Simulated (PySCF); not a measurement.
# CH10GeOSi2 (SMILES [SiH3]C([SiH3])[O][GeH3]): what the fields show

```xyz
15

Si   -1.9762   -0.9801   -0.1203
C    -0.4021    0.0111    0.3030
Si   -0.3858    1.8436   -0.2227
O     0.6453   -0.7228   -0.3703
Ge    2.3164   -0.8004    0.0918
H    -3.1129   -0.3492    0.5562
H    -2.1545   -0.9648   -1.5709
H    -1.8114   -2.3563    0.3522
H    -0.2350   -0.0354    1.3876
H    -1.5013    2.4978    0.4618
H     0.8793    2.4629    0.1930
H    -0.5138    1.9296   -1.6763
H     2.8122   -1.8438   -0.8486
H     3.0115    0.5222   -0.0980
H     2.4240   -1.2063    1.5396
```

Geometry: GFN2-xTB, NEB image 0 of 0 to 8.

Level of theory: PySCF, PBE0/pcSseg-1, SCF density, gas phase, non-relativistic.

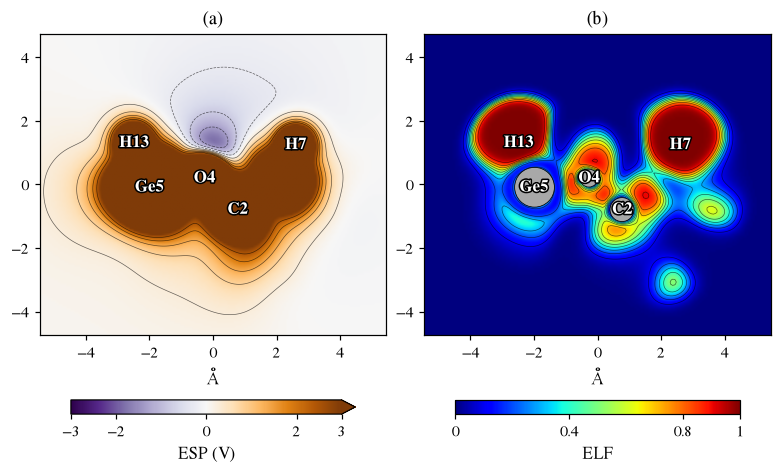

Figure 1. (a) electrostatic potential; (b) ELF on the plane of atoms O4, Ge5 and H13. Grey discs cover the atomic cores in the ELF map.

> Interpret the plot.

- The plane passes through C, O, Ge and H nuclei.
- C–O (1.45 Å): the ELF peaks at about 0.85 between the atoms (a polar covalent bond).
- Ge–O (1.74 Å): the ELF peaks at about 0.85 in the valence shell of O, 0.6 Å from its nucleus, and is about 0.30 at the midpoint.
- Ge–H (1.49 Å): the ELF climbs to about 1 towards the hydrogen.
- The ELF also peaks beside O4, away from the bonds: lone-pair regions.
- Outside the dense part of the molecule the potential is most negative (−1.8 V) near O4.

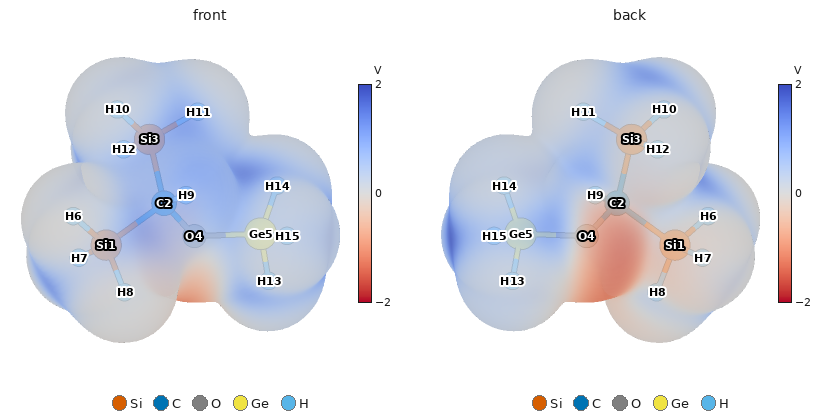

Figure 2. The electrostatic potential painted on the density surface at 0.002 e/bohr³, seen from the front and from behind; the colour scale runs from red (negative) to blue (positive).

> Where is the surface potential most negative and most positive?

The most negative region (about −1.3 V) lies over O4, the most positive (about +1.6 V) over Ge5. O4 is the likeliest acceptor of a hydrogen bond.

> What dipole moment does the calculation give?

Its dipole moment is 1.18 D.

Run time: the PBE0/pcSseg-1 NMR shielding run behind this (15 atoms in its input) took 79 s on one thread of Intel Xeon at 2.5 GHz, with a peak memory of 0.88 GiB. The host was shared, so the time is rough.
